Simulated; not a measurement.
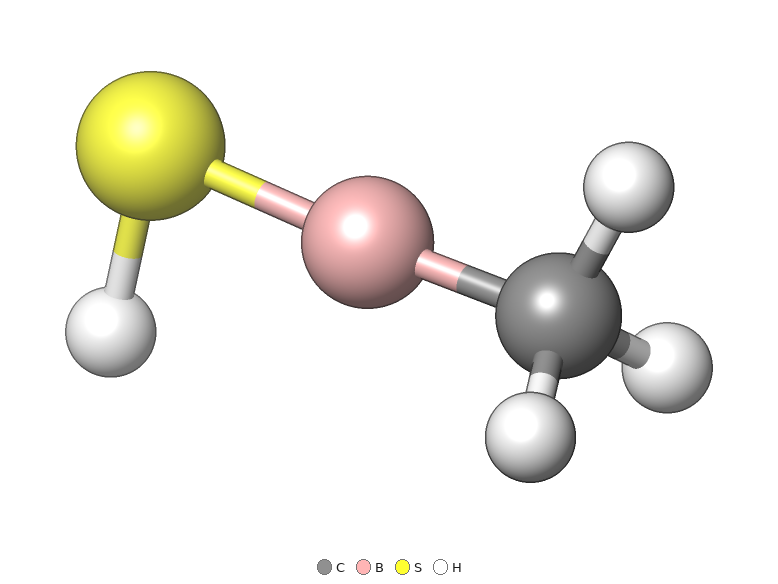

State: charge +1, singlet. The computed structure is the end point of a PBE0-D4/def2-TZVP optimisation. No frequency run is at hand to confirm it as a minimum. Method: RHF-CCSD(T), frozen core/def2-TZVPP.

What is the T1 diagnostic?

Answer. 0.015.

Timing: the CCSD(T)/def2-TZVPP run behind this (7 atoms in its input) took 13 s of wall time on 2 threads of Arm Neoverse V1. The host was shared, and the program was a development build.
